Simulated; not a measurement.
Run report: CoRe, single-point calculation

- system: CoRe (4 atoms in the cell)
- method: DFT PBE, scalar-relativistic, plane waves, PAW, spin-polarised

The structure was made by swapping elements on the sites of another compound; it need not be a known phase. It belongs to a series of runs on one base structure; here: hexagonal BN type (P6_3/mmc, No. 194). Figures and captions count atoms from 1; the log counts them from 0 in places.

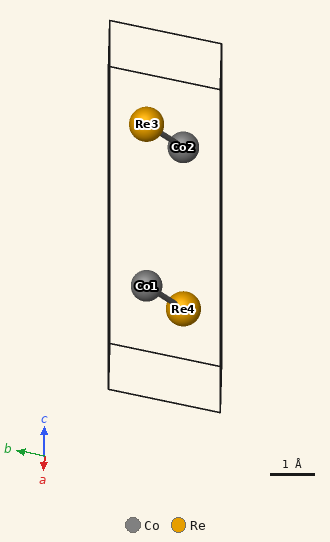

The structure (ball-and-stick view of the cell of the calculation, seen at an oblique angle; atoms are numbered from 1 in the order of the input).

Results in brief

- outcome: converged
- space group (tolerance 0.01 Å): P6₃/mmc (194)
- electrons treated: 64
- free energy: −31948.4347 eV
- Fermi energy: 18.020 eV
- gap on the k-point mesh: none (metallic)
- net moment of the cell: 0.41 μB
- integrated absolute moment: 0.41 μB
- pressure: 265.06 GPa
- largest force (length of the vector): under 0.001 eV/Å
- hardware: 1 thread of Arm Neoverse V2, 112 GiB of memory available, shared host
- wall time: 8.6 s
- peak memory: 0.35 GiB

Spin–orbit coupling is left out, which matters for Re.

Input file
```yaml
crystal:
  lattice:
    - [2.9630941461, 0.0, 0.0]
    - [-1.4815470731, 2.5661148044, 0.0]
    - [0.0, 0.0, 7.8825192162]
  atoms:
    - { symbol: Co, position: [0.3333333333, 0.6666666667, 0.25], spin: 3.0 }
    - { symbol: Co, position: [0.6666666667, 0.3333333333, 0.75], spin: 3.0 }
    - { symbol: Re, position: [0.3333333333, 0.6666666667, 0.75] }
    - { symbol: Re, position: [0.6666666667, 0.3333333333, 0.25] }
basis:
  ecutwfc: 420
kpoints:
  mp_grid: { grid: [6, 6, 2] }
hamiltonian:
  xc: pbe
scf:
  occupations: { method: gaussian, width: 0.1 }
  lower_state_search: "off"
output:
  forces: true
  stress: true
  eigenvalues: true
  populations: true
magnetization:
  spin_polarized: true
```

Command:
```bash
dft run input.yaml --threads 1 --pin off --max-ram 2560MiB --backend cpu --events-out ev --progress --plain --runs-dir out
```

What the program printed
```
Engine: dft, aarch64-unknown-linux-gnu
Pseudopotentials: kind: paw
Pseudopotential: Co, paw, valence charge 17, recommended cutoff 420 eV (normal), Co.paw
Pseudopotential: Re, paw, valence charge 15, recommended cutoff 420 eV (normal), Re.paw
Functional definition: PBE
  parameter kappa = 0.804
  parameter beta = 0.06672455060314922
  exchange = pbe_x(kappa = kappa, mu = beta*pi^2/3)
  correlation = pbe_c(beta = beta)
Crystal: 4 atoms, lattice volume = 59.936 Å³
Basis set: ecut = 420 eV, 1155 PW (Γ), exchange–correlation on 40×40×108 points (8 copies of the dense FFT grid, shifted against one another)
Bands: 42, of which v1, the nominal top of the filled ones, is band 32 counted from 1 (31 counted from 0)
Symmetry: 24 space group operations
Space group: P63/mmc (ITA 194), of the structure as read, at distance tolerance 3.9e-5 Å
Magnetic group: BNS 194.263 (UNI 1493), of the structure as read, at distance tolerance 3.9e-5 Å
k-points: 14 of 72
Non-local potential: Co, projectors of the file, l = 0: 3, l = 1: 2, l = 2: 3, l = 3: 1
Non-local potential: Re, projectors of the file, l = 0: 3, l = 1: 2, l = 2: 2, l = 3: 1
PAW form: soft (Blöchl's): semilocal exchange-correlation on the pseudo side does not see the compensation charge
PAW one-centre angular grid: Co, 590 points (default); XC on 64 Gauss nodes
PAW one-centre angular grid: Re, 590 points (default); XC on 64 Gauss nodes
Initial density: superposition of atomic densities (chi_scale 0.1, normalization cell)
Starting moments: Σ|m| = 6 μB on 2 of 4 sites
Initial wavefunctions: pseudopotential atomic-orbital guess
Functional: x = pbe(κ = 0.804, μ = 0.2195149727645171), c = pbe(β = 0.06672455060314922)
SCF iter   1: F=—  HF=-31949.529501 eV  |F-HF|=—  |Δ(HF+E_count)|=         —  Δρ=3.19e-1 (↑1.02e-1 ↓3.19e-1)  dr2=2.82e1  dr2_m=2.30e1  M=0.914 μB ∫|m|=1.177 μB  β_m=0.30  ethr=3.10e-3  ⟨swp⟩=5.9  Hψ=4757  notcnv=0
preconditioner: auto → Kerker (q_TF=auto, 2.758 Å⁻¹)  [metal: Δε(μ)=0.013 eV  Ē_g=10.663 eV  σ=0.100 eV  W_gap=0.07  n_scr=24 (ndim 8)  ℏωp=27.1 eV  f_vac=0.010  D(μ)=2.94/eV (n_scr^D=36)]
spin=Collinear: Kerker preconditioning applied to the charge; magnetization (m = ρ↑ − ρ↓) channel mixes plain (no charge-response kernel on spin).
SCF iter   2: F=—  HF=-31946.817278 eV  |F-HF|=—  |Δ(HF+E_count)|=    2.71e0  Δρ=1.96e-1 (↑1.90e-1 ↓1.96e-1)  dr2=4.41e0  dr2_m=1.99e1  M=1.475 μB ∫|m|=1.665 μB  β_m=0.30  ethr=3.10e-3  ⟨swp⟩=3.0  Hψ=2683  notcnv=0  defer=76
SCF iter   3: F=—  HF=-31946.333950 eV  |F-HF|=—  |Δ(HF+E_count)|=   4.83e-1  Δρ=2.10e-1 (↑1.75e-1 ↓2.10e-1)  dr2=3.32e0  dr2_m=2.02e1  M=1.549 μB ∫|m|=1.709 μB  β_m=0.30  ethr=3.10e-3  ⟨swp⟩=2.0  Hψ=1563  notcnv=0  defer=77
SCF iter   4: F=—  HF=-31945.537828 eV  |F-HF|=—  |Δ(HF+E_count)|=   7.96e-1  Δρ=1.91e-1 (↑1.91e-1 ↓1.79e-1)  dr2=2.48e-1  dr2_m=1.87e1  M=1.671 μB ∫|m|=1.817 μB  β_m=0.30  ethr=3.10e-3  ⟨swp⟩=2.7  Hψ=1857  notcnv=0  defer=77
SCF iter   5: F=—  HF=-31946.727349 eV  |F-HF|=—  |Δ(HF+E_count)|=    1.19e0  Δρ=1.48e-1 (↑1.43e-1 ↓1.48e-1)  dr2=1.53e-1  dr2_m=1.16e1  M=1.315 μB ∫|m|=1.437 μB  β_m=0.30  ethr=3.87e-4  ⟨swp⟩=2.1  Hψ=2138  notcnv=0  defer=76
Mixer restart at iter 5: flushing history
spin-set hold released at iteration 5 (the charge has settled, or the pull on large starting moments outlasts its swing): the magnetisation degrees of freedom join the quasi-Newton model from the next iteration; the mixer history was flushed
SCF iter   6: F=—  HF=-31947.409647 eV  |F-HF|=—  |Δ(HF+E_count)|=   6.82e-1  Δρ=1.16e-1 (↑1.16e-1 ↓1.14e-1)  dr2=9.34e-2  dr2_m=7.22e0  M=0.946 μB ∫|m|=1.084 μB  β_m=0.59  ethr=2.40e-4  ⟨swp⟩=1.5  Hψ=1426  notcnv=0  defer=76
SCF iter   7: F=—  HF=-31948.535924 eV  |F-HF|=—  |Δ(HF+E_count)|=    1.13e0  Δρ=2.99e-2 (↑1.56e-2 ↓2.99e-2)  dr2=8.70e-1  dr2_m=3.02e-2  M=0.231 μB ∫|m|=0.248 μB  β_m=0.47  ethr=1.46e-4  ⟨swp⟩=2.5  Hψ=2534  notcnv=0  defer=76
SCF iter   8: F=—  HF=-31948.426873 eV  |F-HF|=—  |Δ(HF+E_count)|=   1.09e-1  Δρ=7.13e-3 (↑4.33e-3 ↓7.13e-3)  dr2=2.90e-2  dr2_m=8.65e-3  M=0.139 μB ∫|m|=0.169 μB  β_m=0.49  ethr=1.46e-4  ⟨swp⟩=2.0  Hψ=2391  notcnv=0  defer=76
SCF iter   9: F=—  HF=-31948.429363 eV  |F-HF|=—  |Δ(HF+E_count)|=   2.49e-3  Δρ=2.41e-3 (↑2.41e-3 ↓1.98e-3)  dr2=6.99e-3  dr2_m=1.98e-3  M=0.227 μB ∫|m|=0.234 μB  β_m=0.75  ethr=4.53e-5  ⟨swp⟩=2.2  Hψ=1563  notcnv=0  defer=76
SCF iter  10: F=—  HF=-31948.433068 eV  |F-HF|=—  |Δ(HF+E_count)|=   3.71e-3  Δρ=1.15e-3 (↑1.15e-3 ↓1.11e-3)  dr2=2.68e-3  dr2_m=3.96e-4  M=0.354 μB ∫|m|=0.355 μB  β_m=0.87  ethr=1.09e-5  ⟨swp⟩=2.0  Hψ=1568  notcnv=0  defer=76
SCF iter  11: F=—  HF=-31948.433785 eV  |F-HF|=—  |Δ(HF+E_count)|=   7.17e-4  Δρ=6.58e-4 (↑6.58e-4 ↓6.40e-4)  dr2=8.19e-4  dr2_m=1.15e-5  M=0.414 μB ∫|m|=0.417 μB  β_m=0.84  ethr=4.19e-6  ⟨swp⟩=2.0  Hψ=1553  notcnv=0  defer=76
SCF iter  12: F=—  HF=-31948.433698 eV  |F-HF|=—  |Δ(HF+E_count)|=   8.75e-5  Δρ=2.05e-4 (↑1.28e-4 ↓2.05e-4)  dr2=1.61e-5  dr2_m=1.19e-5  M=0.415 μB ∫|m|=0.419 μB  β_m=0.92  ethr=1.28e-6  ⟨swp⟩=2.2  Hψ=1487  notcnv=0  defer=76
SCF iter  13: F=—  HF=-31948.434687 eV  |F-HF|=—  |Δ(HF+E_count)|=   9.89e-4  Δρ=1.86e-4 (↑1.49e-4 ↓1.86e-4)  dr2=4.00e-5  dr2_m=3.96e-6  M=0.408 μB ∫|m|=0.413 μB  β_m=0.92  ethr=2.51e-8  ⟨swp⟩=2.2  Hψ=1814  notcnv=0  defer=76
SCF iter  14: F=—  HF=-31948.434685 eV  |F-HF|=—  |Δ(HF+E_count)|=   1.62e-6  Δρ=4.28e-5 (↑4.28e-5 ↓2.86e-5)  dr2=2.10e-6  dr2_m=5.75e-8  M=0.407 μB ∫|m|=0.411 μB  β_m=0.96  ethr=2.51e-8  ⟨swp⟩=2.0  Hψ=1588  notcnv=0  defer=76
iter 15 did not close the SCF: its close was put off for a magnetic moment that had not settled (scf_convergence_deferred on its scf_iter line)
SCF iter  15: F=-31948.434686 eV  HF=-31948.434686 eV  |F-HF|=2.53e-8  |Δ(HF+E_count)|=   4.01e-7  Δρ=1.06e-5 (↑8.12e-6 ↓1.06e-5)  dr2=8.99e-8  dr2_m=2.49e-8  M=0.408 μB ∫|m|=0.412 μB  β_m=0.98  ethr=1.56e-10  ⟨swp⟩=10.2  Hψ=5555  notcnv=0
iter 16 did not close the SCF: its close was put off for a magnetic moment that had not settled (scf_convergence_deferred on its scf_iter line)
SCF iter  16: F=-31948.434686 eV  HF=-31948.434686 eV  |F-HF|=9.79e-10  |Δ(HF+E_count)|=   5.94e-8  Δρ=3.90e-6 (↑3.90e-6 ↓3.85e-6)  dr2=1.89e-8  dr2_m=3.37e-9  M=0.408 μB ∫|m|=0.412 μB  β_m=0.99  ethr=1.40e-10  ⟨swp⟩=2.4  Hψ=3753  notcnv=0
iter 17 did not close the SCF: its close was put off for a magnetic moment that had not settled (scf_convergence_deferred on its scf_iter line)
SCF iter  17: F=-31948.434686 eV  HF=-31948.434686 eV  |F-HF|=1.41e-8  |Δ(HF+E_count)|=   8.80e-9  Δρ=3.63e-6 (↑3.63e-6 ↓2.78e-6)  dr2=1.57e-8  dr2_m=4.37e-10  M=0.408 μB ∫|m|=0.412 μB  β_m=0.97  ethr=2.96e-11  ⟨swp⟩=2.2  Hψ=3421  notcnv=0
SCF iter  18: F=-31948.434686 eV  HF=-31948.434686 eV  |F-HF|=6.40e-10  |Δ(HF+E_count)|=   1.04e-9  Δρ=9.89e-7 (↑6.21e-7 ↓9.89e-7)  dr2=1.02e-9  dr2_m=5.67e-11  M=0.408 μB ∫|m|=0.412 μB  ethr=2.45e-11  ⟨swp⟩=2.1  Hψ=3492  notcnv=0
SCF 1 converged in 18 iterations: F = -31948.434686 eV  dr2 = 1.02e-9
  greatest PAW one-centre occupation: 1.010 electrons in one spin orbital (limit 2), on the Co atom at site 1 (counted from 0), in its partial waves of l = 1
```

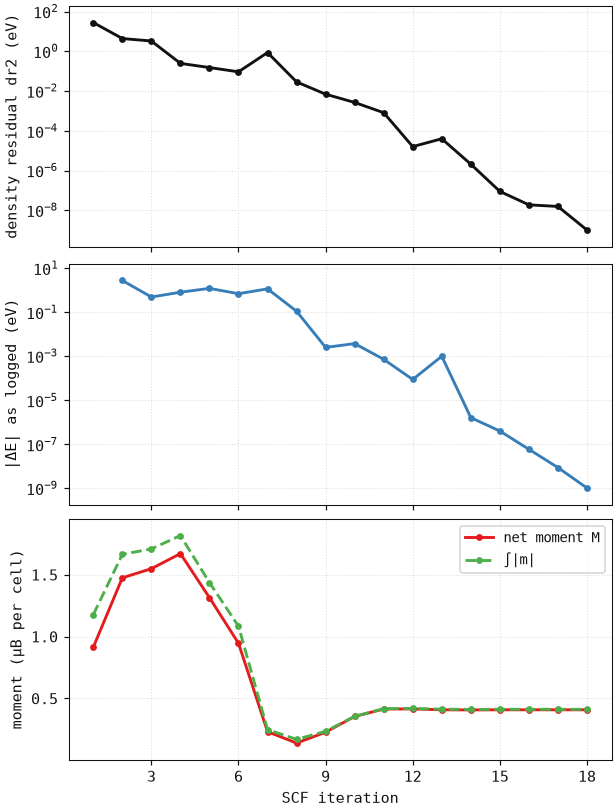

Convergence of the self-consistent field: density residual dr2, size of the energy change and magnetic moment against the SCF iteration. The residual falls unevenly and jumps up by a factor of two or more 2 times on the way down. The net moment goes from 0.9 to 0.4 μB per cell, with excursions between 0.1 and 1.7 on the way.

```
SCF converged after 18 iterations
Magnetization: 0.4075 μB (32.2038 up, 31.7962 down)
Absolute magnetization: 0.4116 μB (∫|ρ↑−ρ↓|, with the PAW one-centre terms)
Spin contamination: 0.0159 ħ² per cell (⟨S²⟩ above its minimum at these occupations)
Per-site moments (μB) at R_I (Å): [(0.03314787012899867, 0.7056815712000394), (0.03314787012899855, 0.7056815712000394), (0.05281408990643772, 0.7056815712000394), (0.05281408990643764, 0.7056815712000394)]
Free energy (F): -31948.434686 eV
Harris-Foulkes:  -31948.434686 eV  (|F-HF|=6.40e-10)
Internal energy: -31948.398626 eV  (E = F + TS)
E sigma→0 (E₀):  -31948.416656 eV
Entropy (-TS):   -0.036060 eV (-9.015 meV/atom)
Fermi energy:    18.019597 eV
--- Per-component energies (eV) ---
  E_band       = -985.655196
  E_kinetic    = 2096.918223
  E_local      = -12742.840549  (includes V_loc(G=0)·N_el)
  E_nonlocal   = 1116.524251
  E_hartree    = 5494.883438
  E_xc         = -1142.293437
  E_vxc        = -1040.319135  (∫ρ·V_xc dr)
  E_paw        = -20429.443939  (= ΣΔE_a)
  E_vpaw       = -1405.701149  (= ΣTr[D̂ρ^β])
  E_aug_tail   = -0.000051  (compensation charges beyond the density's cutoff)
  E_ewald      = -6342.146562
  E_smearing   = -0.036060  (= −TS)
  E_closure    = 0.000000  (closes the sum)
  Σ components = -31948.434686   (vs F -31948.434686, Δ=0.00e0)
--- Forces (eV/Å), atoms counted from 1 ---
  atom   1  Co     0.00000000     0.00000000    -0.00000000
  atom   2  Co    -0.00000000    -0.00000000     0.00000000
  atom   3  Re     0.00000000     0.00000000    -0.00000000
  atom   4  Re    -0.00000000    -0.00000000     0.00000000
  max |Σ_I F_I| component: 3.70e-16 eV/Å
--- Stress (GPa, compression-positive) ---
      398.256881       0.000000       0.000000
        0.000000     398.256881      -0.000000
        0.000000      -0.000000      -1.323468
  P = ⅓ Tr σ = 265.0634 GPa (2650.634 kbar)
--- Band table (eV; the first three rows and the last of 28) ---
  k-point 0 ↑: bands = ["-79.9865", "-79.9863", "-62.7326", "-62.7325", "-44.5292", "-44.5292", "-44.5292", "-44.5292", "-42.4381", "-42.4378", "-25.3082", "-25.3082", "-25.3078", "-25.3078", "-24.3665", "-24.3600", "9.5664", "9.7248", "10.8567", "11.5823", "11.5823", "11.6277", "11.6277", "12.7095", "13.6028", "13.6028", "13.6109", "13.6109", "15.4178", "15.9550", "15.9550", "15.9619", "15.9619", "19.3111", "19.5510", "19.5510", "19.5879", "19.5879", "20.0421", "20.5888", "27.7366", "31.7953"]
  k-point 1 ↑: bands = ["-79.9864", "-79.9864", "-62.7326", "-62.7326", "-44.5292", "-44.5292", "-44.5292", "-44.5292", "-42.4380", "-42.4380", "-25.3078", "-25.3078", "-25.3078", "-25.3078", "-24.3632", "-24.3632", "9.6641", "9.6641", "11.4935", "11.4935", "11.6050", "11.6050", "11.6050", "11.6050", "13.6069", "13.6069", "13.6069", "13.6069", "15.9584", "15.9584", "15.9584", "15.9584", "17.5497", "17.5497", "19.5697", "19.5697", "19.5697", "19.5697", "20.2347", "20.2347", "29.5326", "29.5326"]
  k-point 2 ↑: bands = ["-79.9667", "-79.9665", "-62.8378", "-62.8377", "-44.5598", "-44.5598", "-44.3416", "-44.3416", "-42.4294", "-42.4291", "-25.3974", "-25.3973", "-25.1791", "-25.1788", "-24.3878", "-24.3822", "10.5552", "10.6533", "10.6964", "11.0607", "11.2548", "11.3109", "11.5933", "11.6700", "11.8897", "11.9839", "11.9890", "13.3720", "15.1980", "17.2631", "17.4718", "17.5338", "17.9654", "17.9831", "19.4229", "19.7227", "20.0359", "20.0854", "20.1775", "23.5119", "28.0062", "31.2548"]
  k-point 13 ↓: bands = ["-79.8534", "-79.8534", "-63.1349", "-63.1349", "-44.7056", "-44.7056", "-43.5524", "-43.5524", "-42.3622", "-42.3622", "-25.6779", "-25.6779", "-24.6157", "-24.6157", "-24.3497", "-24.3497", "5.8968", "5.8968", "9.3469", "9.3469", "11.6788", "11.6788", "13.1662", "13.1662", "13.6574", "13.6574", "14.7309", "14.7309", "16.5100", "16.5100", "17.7908", "17.7908", "20.5394", "20.5394", "21.4142", "21.4142", "21.9931", "21.9931", "23.8515", "23.8515", "26.6513", "26.6513"]
--- Löwdin populations: 4 sites ---
  site symbol       q [e]    m [muB]
     0     Co     16.7091     0.0317
     1     Co     16.7091     0.0317
     2     Re     14.9741     0.1721
     3     Re     14.9741     0.1721
  spilling = 0.009899 (of n_electrons = 64.000000)
```

File populations.tsv
```
# site	symbol	l	j	q_up	q_dn
# orbitals = lowdin
# n_electrons = 64.000000
# spilling = 0.009899
0	Co	0_3S	-	0.969311	0.969280
0	Co	0_4S	-	0.400881	0.404342
0	Co	1_3P	-	2.979140	2.977484
0	Co	2_3D	-	4.021091	3.987601
1	Co	0_3S	-	0.969311	0.969280
1	Co	0_4S	-	0.400881	0.404342
1	Co	1_3P	-	2.979140	2.977484
1	Co	2_3D	-	4.021091	3.987601
2	Re	0_5S	-	0.939490	0.939415
2	Re	0_6S	-	0.497964	0.471138
2	Re	1_5P	-	2.953788	2.952085
2	Re	2_5D	-	3.181828	3.038381
3	Re	0_5S	-	0.939490	0.939415
3	Re	0_6S	-	0.497964	0.471138
3	Re	1_5P	-	2.953788	2.952085
3	Re	2_5D	-	3.181828	3.038381
```

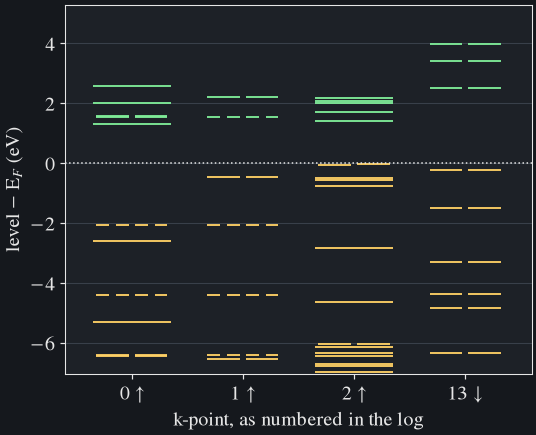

Kohn–Sham levels near the Fermi level (dotted) at the few k-points that the log prints; levels within 0.02 eV of each other stand side by side. The system is metallic on the full mesh.
